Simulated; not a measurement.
## Electronic structure of C$_{4}$H$_{11}$Al···H$_{2}$ in real space

Input

```
crystal:
  periodic: [false, false, false]
  atoms:
    - { symbol: Al, position_ang: [-0.014698, 0.067575, 0.143494] }
    - { symbol: C, position_ang: [0.052768, 0.057133, 2.111889] }
    - { symbol: H, position_ang: [-0.87524, -0.363425, 2.549777] }
    - { symbol: H, position_ang: [0.875026, -0.611908, 2.441228] }
    - { symbol: C, position_ang: [0.302001, 1.460953, 2.657298] }
    - { symbol: H, position_ang: [0.422851, 1.482358, 3.759162] }
    - { symbol: H, position_ang: [1.222726, 1.911224, 2.23377] }
    - { symbol: H, position_ang: [-0.529181, 2.153937, 2.419528] }
    - { symbol: C, position_ang: [1.680866, 0.108551, -0.828972] }
    - { symbol: H, position_ang: [2.05475, -0.922238, -0.99357] }
    - { symbol: H, position_ang: [1.590077, 0.57432, -1.827316] }
    - { symbol: H, position_ang: [2.475451, 0.642564, -0.27462] }
    - { symbol: C, position_ang: [-1.729659, 0.124077, -0.794758] }
    - { symbol: H, position_ang: [-2.400682, -0.688038, -0.454736] }
    - { symbol: H, position_ang: [-2.267084, 1.070952, -0.589066] }
    - { symbol: H, position_ang: [-1.626548, 0.041011, -1.891543] }
    - { symbol: H, position_ang: [-0.229996, -2.620727, 0.72746] }
    - { symbol: H, position_ang: [-0.160529, -2.042118, 1.155177] }
basis:
  gaussian: { orbitals: "6-31G*" }
hamiltonian:
  xc: lda
relax:
  f_tol: 0.03
  max_steps: 50
output:
  orbitals: {}
```

Launched as:

```sh
dft run input.yaml --threads 2 --pin off --max-ram 3072MiB --backend cpu --events-out ev --progress --plain --runs-dir out
```

The fields are those of the run's last geometry, not of the input's.

Computed with an electronic-structure code, RKS LDA/6-31G*.

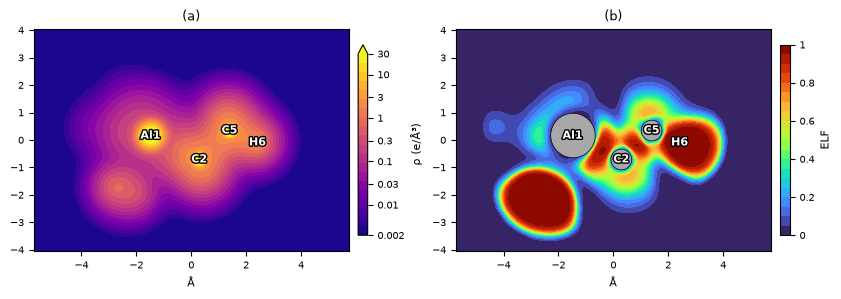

Figure 1. (a) total electron density; (b) electron localisation function on the plane of atoms C2, C5 and H6. Grey discs cover the atomic cores in the ELF map.

What do the fields say about this system?

Answer. The section cuts through Al, C and H sites.
C–C (1.53 Å): ρ at the midpoint is about 1.6 e/Å³; the ELF peaks at about 0.95 between the atoms (a covalent bond).
C–Al (1.97 Å): ρ is about 0.71 e/Å³ halfway; the ELF peaks at about 0.95 in the valence shell of C, 0.7 Å from its nucleus, and is about 0.90 at the midpoint.
C–H (1.11 Å): ρ is about 1.9 e/Å³ halfway; the ELF climbs to about 1 towards the hydrogen, as it does in any bond to H: a covalent bond by its length.

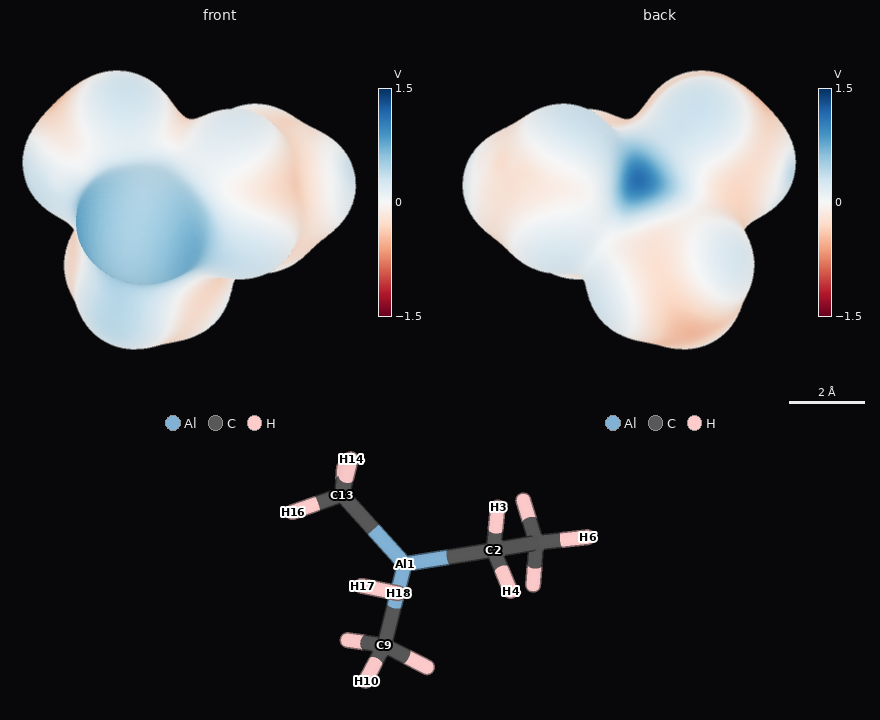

Figure 2. The molecular electrostatic potential painted on the density surface at 0.001 e/bohr³, seen from the front and from behind; the colour scale runs from red (negative) to blue (positive). The bare structure is drawn below in the same view.

Where is the surface potential most negative and most positive?

Answer. The most negative region (about −0.4 V) lies over C9 and C13, the most positive (about +1.0 V) over Al1.

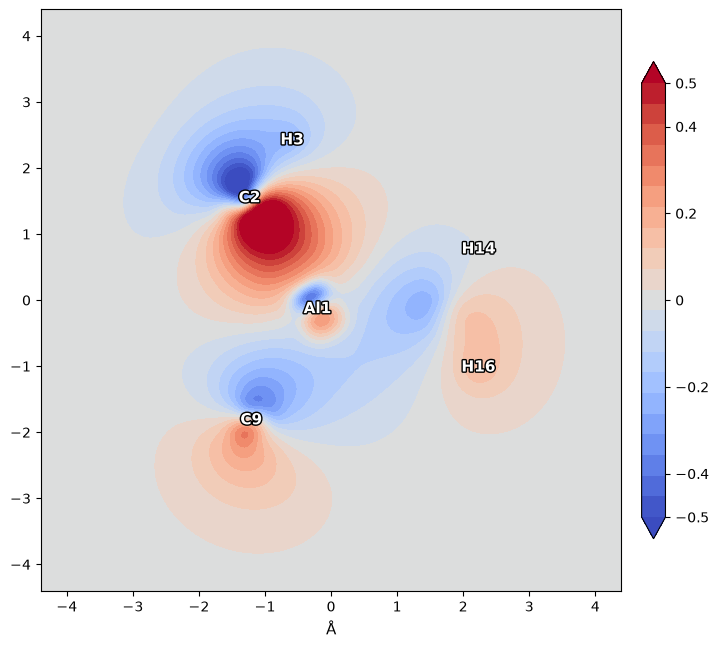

Figure 3. One frontier orbital on the plane of atoms C2, Al1 and C9 (values in Å⁻³ᐟ²; the overall sign is arbitrary).

Which orbital is it: HOMO or LUMO?

Answer. The HOMO, at −5.53 eV. Its weight (Hirshfeld) is mainly on C2 (about 40 %), Al1 (about 15 %), C9 (about 10 %), C5 (about 10 %) and C13 (about 5 %).

Timing: the LDA/6-31G* relaxation behind this (18 atoms in its input) took 86 s (wall time) on 2 threads of Intel Xeon at 2.5 GHz (Skylake/Cascade Lake), with a peak memory of 0.17 GiB. The host was shared with other jobs. The program was a development build.
